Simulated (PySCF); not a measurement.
# C₅H₆F₂: core binding energies at several levels of theory, part 2 of 4

PySCF 2.14.0. Atoms count from 0. Earlier steps stand in the parts before.

**4. X-ray photoelectron lines: PBE0, X2C**

Job settings and geometry (Å):

```
{"job": {"kind": "xps", "xc": "PBE0"}, "charge": 0, "multiplicity": 1}
C      1.427481     1.676656     0.381471
C      0.765542     0.521804     0.455527
C     -0.173661     0.045719    -0.573179
F     -0.329543     0.894846    -1.617914
C     -0.295132    -1.420031    -0.916236
C     -1.407298    -0.732372    -0.202279
F     -2.532175    -0.468248    -0.896027
H      2.113618     1.985483     1.172679
H      1.297854     2.342756    -0.474700
H      0.897375    -0.145671     1.314151
H     -0.476871    -1.612867    -1.976833
H      0.325249    -2.151683    -0.393145
H     -1.602923    -0.945788     0.854504
```

Method: delta-SCF UKS PBE0, pcX-2 on the ionised atom, pcseg-1 elsewhere, spin-free X2C.

Standard output:

```text
ground state, core basis on atom 0 (C), 159 functions
  cycle   1  E = -393.44212334  |g| = 5.87e-01
  cycle   2  E = -393.38163808  |g| = 8.40e-01
  cycle   3  E = -393.50731693  |g| = 1.00e-01
  cycle   4  E = -393.50932870  |g| = 3.97e-02
  cycle   5  E = -393.50970057  |g| = 1.22e-02
  cycle   6  E = -393.50973337  |g| = 3.04e-03
  cycle   7  E = -393.50973498  |g| = 6.39e-04
  cycle   8  E = -393.50973450  |g| = 1.32e-04
  E(ground) = -393.50985639 Eh
hole in C 1s of atom 0
  cycle   1  E = -382.28298100  |g| = 1.51e+00
  cycle   2  E = -381.62324508  |g| = 1.76e+00
  cycle   3  E = -382.78141305  |g| = 3.83e-01
  cycle   4  E = -382.83535900  |g| = 1.97e-01
  cycle   5  E = -382.85469231  |g| = 4.80e-02
  cycle   6  E = -382.85563100  |g| = 1.45e-02
  cycle   7  E = -382.85573580  |g| = 4.26e-03
  cycle   8  E = -382.85576075  |g| = 2.57e-03
  cycle   9  E = -382.85577165  |g| = 1.59e-03
  cycle  10  E = -382.85577669  |g| = 6.41e-04
  cycle  11  E = -382.85577664  |g| = 2.46e-04
  E(ion) = -382.85589265 Eh   <S^2> = 0.7770   hole on atom = 1.000   binding energy = 289.909 eV
ground state, core basis on atom 1 (C), 159 functions
  cycle   1  E = -393.51054598  |g| = 5.97e-02
  cycle   2  E = -393.51040040  |g| = 3.02e-02
  cycle   3  E = -393.51037219  |g| = 3.19e-02
  cycle   4  E = -393.51062998  |g| = 2.39e-03
  cycle   5  E = -393.51062999  |g| = 2.09e-04
  E(ground) = -393.51075455 Eh
hole in C 1s of atom 1
  cycle   1  E = -382.26711929  |g| = 1.52e+00
  cycle   2  E = -381.71320146  |g| = 1.76e+00
  cycle   3  E = -382.76525541  |g| = 3.88e-01
  cycle   4  E = -382.81008510  |g| = 2.11e-01
  cycle   5  E = -382.82935979  |g| = 4.30e-02
  cycle   6  E = -382.83021546  |g| = 1.27e-02
  cycle   7  E = -382.83034284  |g| = 4.99e-03
  cycle   8  E = -382.83040021  |g| = 3.78e-03
  cycle   9  E = -382.83044501  |g| = 1.81e-03
  cycle  10  E = -382.83046297  |g| = 8.00e-04
  cycle  11  E = -382.83046390  |g| = 3.42e-04
  E(ion) = -382.83057429 Eh   <S^2> = 0.7893   hole on atom = 1.000   binding energy = 290.623 eV
ground state, core basis on atom 2 (C), 159 functions
  cycle   1  E = -393.51608398  |g| = 6.30e-02
  cycle   2  E = -393.51602782  |g| = 3.21e-02
  cycle   3  E = -393.51612365  |g| = 2.38e-02
  cycle   4  E = -393.51622569  |g| = 4.00e-03
  cycle   5  E = -393.51622850  |g| = 4.74e-04
  E(ground) = -393.51637090 Eh
hole in C 1s of atom 2
  cycle   1  E = -382.19283212  |g| = 1.53e+00
  cycle   2  E = -381.32812754  |g| = 2.04e+00
  cycle   3  E = -382.68303569  |g| = 4.21e-01
  cycle   4  E = -382.72517616  |g| = 2.56e-01
  cycle   5  E = -382.75065860  |g| = 4.41e-02
  cycle   6  E = -382.75146245  |g| = 1.48e-02
  cycle   7  E = -382.75157035  |g| = 3.89e-03
  cycle   8  E = -382.75158021  |g| = 1.95e-03
  cycle   9  E = -382.75158430  |g| = 7.34e-04
  cycle  10  E = -382.75158541  |g| = 3.68e-04
  E(ion) = -382.75171181 Eh   <S^2> = 0.7660   hole on atom = 1.000   binding energy = 292.921 eV
ground state, core basis on atom 3 (F), 159 functions
  cycle   1  E = -393.55964957  |g| = 1.13e-01
  cycle   2  E = -393.55932114  |g| = 6.19e-02
  cycle   3  E = -393.55948288  |g| = 5.22e-02
  cycle   4  E = -393.55990943  |g| = 5.67e-03
  cycle   5  E = -393.55991626  |g| = 6.99e-04
  cycle   6  E = -393.55991826  |g| = 1.87e-04
  E(ground) = -393.56008447 Eh
hole in F 1s of atom 3
  cycle   1  E = -367.22961849  |g| = 2.60e+00
  cycle   2  E = -367.25573847  |g| = 2.06e+00
  cycle   3  E = -368.09753044  |g| = 3.21e-01
  cycle   4  E = -368.11826768  |g| = 1.78e-01
  cycle   5  E = -368.13290015  |g| = 1.90e-02
  cycle   6  E = -368.13302368  |g| = 7.88e-03
  cycle   7  E = -368.13305265  |g| = 2.78e-03
  cycle   8  E = -368.13305616  |g| = 8.54e-04
  cycle   9  E = -368.13305689  |g| = 2.35e-04
  E(ion) = -368.13309352 Eh   <S^2> = 0.7555   hole on atom = 1.000   binding energy = 691.904 eV
ground state, core basis on atom 4 (C), 159 functions
  cycle   1  E = -393.50997601  |g| = 8.64e-02
  cycle   2  E = -393.50923038  |g| = 9.39e-02
  cycle   3  E = -393.51058309  |g| = 1.86e-02
  cycle   4  E = -393.51062978  |g| = 7.99e-03
  cycle   5  E = -393.51064592  |g| = 4.94e-04
  E(ground) = -393.51079652 Eh
hole in C 1s of atom 4
  cycle   1  E = -382.26590334  |g| = 1.52e+00
  cycle   2  E = -381.70268235  |g| = 1.76e+00
  cycle   3  E = -382.77547747  |g| = 3.55e-01
  cycle   4  E = -382.80727400  |g| = 2.25e-01
  cycle   5  E = -382.82569183  |g| = 4.27e-02
  cycle   6  E = -382.82643133  |g| = 1.45e-02
  cycle   7  E = -382.82653303  |g| = 4.10e-03
  cycle   8  E = -382.82654323  |g| = 1.75e-03
  cycle   9  E = -382.82654658  |g| = 5.20e-04
  cycle  10  E = -382.82654731  |g| = 2.23e-04
  E(ion) = -382.82673416 Eh   <S^2> = 0.7642   hole on atom = 1.000   binding energy = 290.728 eV
ground state, core basis on atom 5 (C), 159 functions
  cycle   1  E = -393.51467798  |g| = 6.17e-02
  cycle   2  E = -393.51463613  |g| = 2.78e-02
  cycle   3  E = -393.51469925  |g| = 2.18e-02
  cycle   4  E = -393.51478915  |g| = 2.38e-03
  cycle   5  E = -393.51478982  |g| = 4.02e-04
  E(ground) = -393.51490126 Eh
hole in C 1s of atom 5
  cycle   1  E = -382.19708566  |g| = 1.52e+00
  cycle   2  E = -379.52858013  |g| = 2.58e+00
  cycle   3  E = -382.46843825  |g| = 7.92e-01
  cycle   4  E = -382.71479348  |g| = 3.39e-01
  cycle   5  E = -382.74992491  |g| = 1.20e-01
  cycle   6  E = -382.75433275  |g| = 3.82e-02
  cycle   7  E = -382.75494019  |g| = 1.16e-02
  cycle   8  E = -382.75499849  |g| = 4.26e-03
  cycle   9  E = -382.75501121  |g| = 1.51e-03
  cycle  10  E = -382.75501265  |g| = 8.82e-04
  cycle  11  E = -382.75501441  |g| = 3.58e-04
  E(ion) = -382.75512000 Eh   <S^2> = 0.7659   hole on atom = 1.000   binding energy = 292.789 eV
ground state, core basis on atom 6 (F), 159 functions
  cycle   1  E = -393.56005185  |g| = 1.11e-01
  cycle   2  E = -393.55982018  |g| = 5.50e-02
  cycle   3  E = -393.55991642  |g| = 4.91e-02
  cycle   4  E = -393.56026885  |g| = 3.45e-03
  cycle   5  E = -393.56027107  |g| = 7.71e-04
  cycle   6  E = -393.56027075  |g| = 1.52e-04
  E(ground) = -393.56068684 Eh
hole in F 1s of atom 6
  cycle   1  E = -367.22881174  |g| = 2.59e+00
  cycle   2  E = -366.45724869  |g| = 2.39e+00
  cycle   3  E = -367.77670277  |g| = 8.13e-01
  cycle   4  E = -368.08717031  |g| = 3.07e-01
  cycle   5  E = -368.12574054  |g| = 1.03e-01
  cycle   6  E = -368.12930248  |g| = 5.91e-02
  cycle   7  E = -368.13099608  |g| = 3.89e-03
  cycle   8  E = -368.13100492  |g| = 1.77e-03
  cycle   9  E = -368.13100562  |g| = 5.07e-04
  cycle  10  E = -368.13100670  |g| = 2.16e-04
  E(ion) = -368.13138277 Eh   <S^2> = 0.7556   hole on atom = 1.000   binding energy = 691.967 eV
```

Run time: 44 s. Hardware: 1 thread of Intel Xeon 6975P-C, shared host; peak memory 0.63 GiB.

Binding energies by hole, beside the orbital energy of the ground state; the difference holds orbital relaxation and, for a density functional, its self-interaction error:

```tsv
hole	stands for	environment	ΔSCF (eV)	−ε (eV)	⟨S²⟩
C1s on C0	C0	terminal =CH2 carbon	289.91	278.5	0.777
C1s on C1	C1	alkene CH	290.62	279.0	0.789
C1s on C2	C2	three-membered-ring carbon bearing a halogen	292.92	281.2	0.766
F1s on F3	F3	fluorine on an sp3 carbon	691.90	674.7	0.755
C1s on C4	C4	three-membered-ring carbon	290.73	279.0	0.764
C1s on C5	C5	three-membered-ring carbon bearing a halogen	292.79	281.0	0.766
F1s on F6	F6	fluorine on an sp3 carbon	691.97	674.7	0.756
```

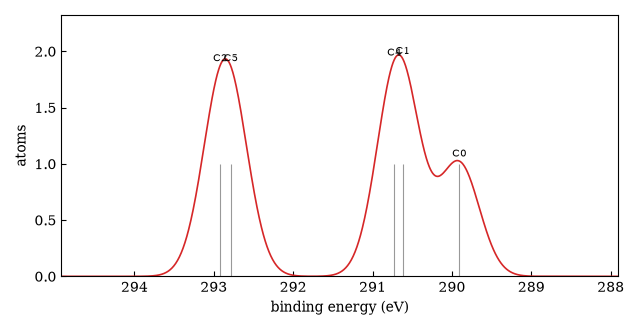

The C1s photoelectron lines, weighted by the number of atoms. Lines are broadened to a width of 0.60 eV (Gaussian).

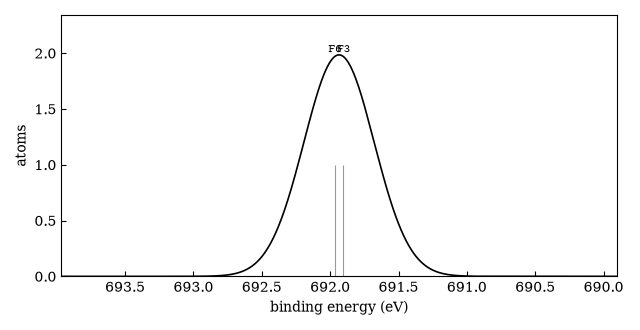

The F1s photoelectron lines, weighted by the number of atoms. Lines are broadened to a width of 0.60 eV (Gaussian).

**5. X-ray photoelectron lines: PBE, X2C**

Settings changed since step 4:

```diff
@@ -1,2 +1,2 @@
-{"job": {"kind": "xps", "xc": "PBE0"}, "charge": 0, "multiplicity": 1}
+{"job": {"kind": "xps", "xc": "PBE"}, "charge": 0, "multiplicity": 1}
 C      1.427481     1.676656     0.381471
```

Method: delta-SCF UKS PBE, pcX-2 on the ionised atom, pcseg-1 elsewhere, spin-free X2C.

Standard output:

```text
ground state, core basis on atom 0 (C), 159 functions
  cycle   1  E = -393.41357779  |g| = 6.27e-01
  cycle   2  E = -393.26613145  |g| = 1.08e+00
  cycle   3  E = -393.48529753  |g| = 2.07e-01
  cycle   4  E = -393.49524084  |g| = 6.24e-02
  cycle   5  E = -393.49607491  |g| = 2.96e-02
  cycle   6  E = -393.49628275  |g| = 4.03e-03
  cycle   7  E = -393.49628726  |g| = 2.04e-03
  cycle   8  E = -393.49628645  |g| = 2.17e-04
  E(ground) = -393.49646065 Eh
hole in C 1s of atom 0
  cycle   1  E = -382.28587095  |g| = 1.52e+00
  cycle   2  E = -380.64601191  |g| = 2.25e+00
  cycle   3  E = -382.66265304  |g| = 6.15e-01
  cycle   4  E = -382.76530693  |g| = 4.48e-01
  cycle   5  E = -382.85323808  |g| = 1.16e-01
  cycle   6  E = -382.85838646  |g| = 5.21e-02
  cycle   7  E = -382.85961666  |g| = 1.34e-02
  cycle   8  E = -382.85969251  |g| = 4.78e-03
  cycle   9  E = -382.85970102  |g| = 1.08e-03
  cycle  10  E = -382.85970230  |g| = 5.35e-04
  cycle  11  E = -382.85970257  |g| = 3.20e-04
  E(ion) = -382.85987182 Eh   <S^2> = 0.7685   hole on atom = 1.000   binding energy = 289.436 eV
ground state, core basis on atom 1 (C), 159 functions
  cycle   1  E = -393.49658386  |g| = 7.43e-02
  cycle   2  E = -393.49592457  |g| = 5.45e-02
  cycle   3  E = -393.49545195  |g| = 6.83e-02
  cycle   4  E = -393.49669428  |g| = 8.41e-03
  cycle   5  E = -393.49671165  |g| = 8.02e-04
  cycle   6  E = -393.49671220  |g| = 2.73e-04
  E(ground) = -393.49689653 Eh
hole in C 1s of atom 1
  cycle   1  E = -382.26949106  |g| = 1.53e+00
  cycle   2  E = -380.36339956  |g| = 2.46e+00
  cycle   3  E = -382.60754488  |g| = 6.90e-01
  cycle   4  E = -382.67367029  |g| = 5.79e-01
  cycle   5  E = -382.80935448  |g| = 2.07e-01
  cycle   6  E = -382.82924582  |g| = 9.57e-02
  cycle   7  E = -382.83342675  |g| = 2.85e-02
  cycle   8  E = -382.83376136  |g| = 7.95e-03
  cycle   9  E = -382.83379905  |g| = 2.52e-03
  cycle  10  E = -382.83380337  |g| = 1.22e-03
  cycle  11  E = -382.83380640  |g| = 5.90e-04
  cycle  12  E = -382.83380633  |g| = 3.88e-04
  E(ion) = -382.83397599 Eh   <S^2> = 0.7716   hole on atom = 1.000   binding energy = 290.153 eV
ground state, core basis on atom 2 (C), 159 functions
  cycle   1  E = -393.50131520  |g| = 7.80e-02
  cycle   2  E = -393.50091814  |g| = 5.60e-02
  cycle   3  E = -393.50113102  |g| = 4.57e-02
  cycle   4  E = -393.50148665  |g| = 8.69e-03
  cycle   5  E = -393.50150283  |g| = 1.75e-03
  cycle   6  E = -393.50150277  |g| = 5.30e-04
  cycle   7  E = -393.50150142  |g| = 5.80e-05
  E(ground) = -393.50170430 Eh
hole in C 1s of atom 2
  cycle   1  E = -382.19528186  |g| = 1.54e+00
  cycle   2  E = -379.60902662  |g| = 2.81e+00
  cycle   3  E = -382.59397700  |g| = 6.02e-01
  cycle   4  E = -382.66909572  |g| = 4.65e-01
  cycle   5  E = -382.74762189  |g| = 1.32e-01
  cycle   6  E = -382.75241307  |g| = 7.65e-02
  cycle   7  E = -382.75532032  |g| = 1.76e-02
  cycle   8  E = -382.75544946  |g| = 4.55e-03
  cycle   9  E = -382.75546053  |g| = 1.64e-03
  cycle  10  E = -382.75546205  |g| = 6.38e-04
  cycle  11  E = -382.75546209  |g| = 2.24e-04
  E(ion) = -382.75563727 Eh   <S^2> = 0.7624   hole on atom = 1.000   binding energy = 292.415 eV
ground state, core basis on atom 3 (F), 159 functions
  cycle   1  E = -393.54525591  |g| = 1.41e-01
  cycle   2  E = -393.54400521  |g| = 1.03e-01
  cycle   3  E = -393.54412974  |g| = 9.66e-02
  cycle   4  E = -393.54553976  |g| = 1.94e-02
  cycle   5  E = -393.54564188  |g| = 1.40e-03
  cycle   6  E = -393.54564343  |g| = 7.37e-04
  cycle   7  E = -393.54564287  |g| = 1.05e-04
  E(ground) = -393.54586727 Eh
hole in F 1s of atom 3
  cycle   1  E = -367.22159605  |g| = 2.61e+00
  cycle   2  E = -365.83226392  |g| = 2.75e+00
  cycle   3  E = -367.44701154  |g| = 1.13e+00
  cycle   4  E = -367.97570330  |g| = 5.58e-01
  cycle   5  E = -368.06344588  |g| = 3.47e-01
  cycle   6  E = -368.12179800  |g| = 1.14e-01
  cycle   7  E = -368.12808697  |g| = 2.46e-02
  cycle   8  E = -368.12835604  |g| = 8.34e-03
  cycle   9  E = -368.12838147  |g| = 2.50e-03
  cycle  10  E = -368.12838399  |g| = 5.99e-04
  cycle  11  E = -368.12838291  |g| = 2.06e-04
  E(ion) = -368.12842522 Eh   <S^2> = 0.7544   hole on atom = 1.000   binding energy = 691.644 eV
ground state, core basis on atom 4 (C), 159 functions
  cycle   1  E = -393.49619122  |g| = 9.19e-02
  cycle   2  E = -393.49459319  |g| = 1.13e-01
  cycle   3  E = -393.49645761  |g| = 3.88e-02
  cycle   4  E = -393.49662272  |g| = 2.09e-02
  cycle   5  E = -393.49674117  |g| = 1.49e-03
  cycle   6  E = -393.49674063  |g| = 6.57e-04
  cycle   7  E = -393.49673955  |g| = 5.36e-05
  E(ground) = -393.49694544 Eh
hole in C 1s of atom 4
  cycle   1  E = -382.26605944  |g| = 1.53e+00
  cycle   2  E = -380.77476194  |g| = 2.33e+00
  cycle   3  E = -382.69227134  |g| = 5.63e-01
  cycle   4  E = -382.72004872  |g| = 5.06e-01
  cycle   5  E = -382.82115912  |g| = 1.20e-01
  cycle   6  E = -382.82701197  |g| = 5.42e-02
  cycle   7  E = -382.82839504  |g| = 1.43e-02
  cycle   8  E = -382.82849025  |g| = 2.62e-03
  cycle   9  E = -382.82849300  |g| = 1.01e-03
  cycle  10  E = -382.82849398  |g| = 3.10e-04
  E(ion) = -382.82874578 Eh   <S^2> = 0.7613   hole on atom = 1.000   binding energy = 290.296 eV
ground state, core basis on atom 5 (C), 159 functions
  cycle   1  E = -393.50035645  |g| = 7.66e-02
  cycle   2  E = -393.50003529  |g| = 4.96e-02
  cycle   3  E = -393.50011902  |g| = 4.51e-02
  cycle   4  E = -393.50048617  |g| = 9.53e-03
  cycle   5  E = -393.50050928  |g| = 1.49e-03
  cycle   6  E = -393.50050927  |g| = 5.21e-04
  cycle   7  E = -393.50050944  |g| = 5.18e-05
  E(ground) = -393.50067786 Eh
hole in C 1s of atom 5
  cycle   1  E = -382.19949678  |g| = 1.53e+00
  cycle   2  E = -378.28146777  |g| = 3.00e+00
  cycle   3  E = -381.28283029  |g| = 1.80e+00
  cycle   4  E = -382.68856068  |g| = 4.41e-01
  cycle   5  E = -382.71499174  |g| = 3.56e-01
  cycle   6  E = -382.75567372  |g| = 8.54e-02
  cycle   7  E = -382.75844032  |g| = 2.71e-02
  cycle   8  E = -382.75868242  |g| = 1.63e-02
  cycle   9  E = -382.75881076  |g| = 5.87e-03
  cycle  10  E = -382.75882636  |g| = 9.40e-04
  cycle  11  E = -382.75882739  |g| = 4.16e-04
  E(ion) = -382.75898230 Eh   <S^2> = 0.7624   hole on atom = 1.000   binding energy = 292.296 eV
ground state, core basis on atom 6 (F), 159 functions
  cycle   1  E = -393.54566839  |g| = 1.40e-01
  cycle   2  E = -393.54472396  |g| = 9.19e-02
  cycle   3  E = -393.54472849  |g| = 9.22e-02
  cycle   4  E = -393.54596700  |g| = 8.31e-03
  cycle   5  E = -393.54598395  |g| = 1.71e-03
  cycle   6  E = -393.54598382  |g| = 6.32e-04
  cycle   7  E = -393.54598564  |g| = 1.04e-04
  E(ground) = -393.54655450 Eh
hole in F 1s of atom 6
  cycle   1  E = -367.22003138  |g| = 2.61e+00
  cycle   2  E = -365.35068890  |g| = 2.83e+00
  cycle   3  E = -366.33918519  |g| = 1.67e+00
  cycle   4  E = -368.01590345  |g| = 4.97e-01
  cycle   5  E = -368.03593488  |g| = 4.11e-01
  cycle   6  E = -368.11038477  |g| = 1.75e-01
  cycle   7  E = -368.12477874  |g| = 5.01e-02
  cycle   8  E = -368.12597369  |g| = 6.10e-03
  cycle   9  E = -368.12598887  |g| = 3.39e-03
  cycle  10  E = -368.12599214  |g| = 1.12e-03
  cycle  11  E = -368.12599273  |g| = 2.40e-04
  E(ion) = -368.12649872 Eh   <S^2> = 0.7547   hole on atom = 1.000   binding energy = 691.715 eV
```

Run time: 25 s. Hardware: 1 thread of Intel Xeon 6975P-C, shared host; peak memory 0.58 GiB.

The holes in one table. −ε is the ground-state orbital energy:

```tsv
hole	stands for	environment	ΔSCF (eV)	−ε (eV)	⟨S²⟩
C1s on C0	C0	terminal =CH2 carbon	289.44	269.2	0.768
C1s on C1	C1	alkene CH	290.15	269.6	0.772
C1s on C2	C2	three-membered-ring carbon bearing a halogen	292.42	271.8	0.762
F1s on F3	F3	fluorine on an sp3 carbon	691.64	660.7	0.754
C1s on C4	C4	three-membered-ring carbon	290.30	269.7	0.761
C1s on C5	C5	three-membered-ring carbon bearing a halogen	292.30	271.6	0.762
F1s on F6	F6	fluorine on an sp3 carbon	691.71	660.7	0.755
```

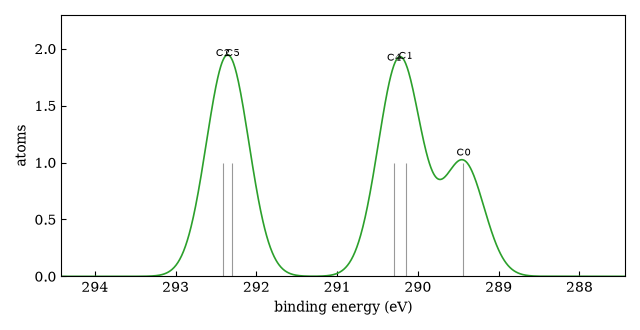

The C1s photoelectron lines, weighted by the number of atoms. Lines are broadened to a width of 0.60 eV (Gaussian).

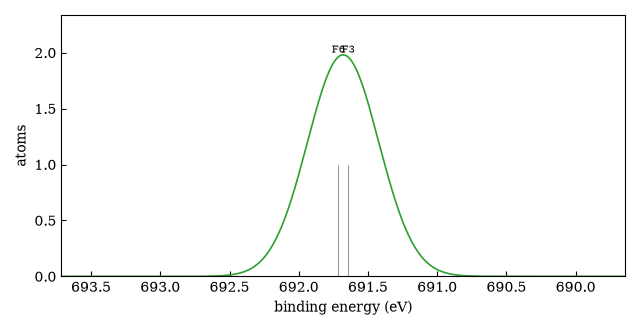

The F1s photoelectron lines, weighted by the number of atoms. Lines are broadened to a width of 0.60 eV (Gaussian).

(Continued in part 3 of 4.)
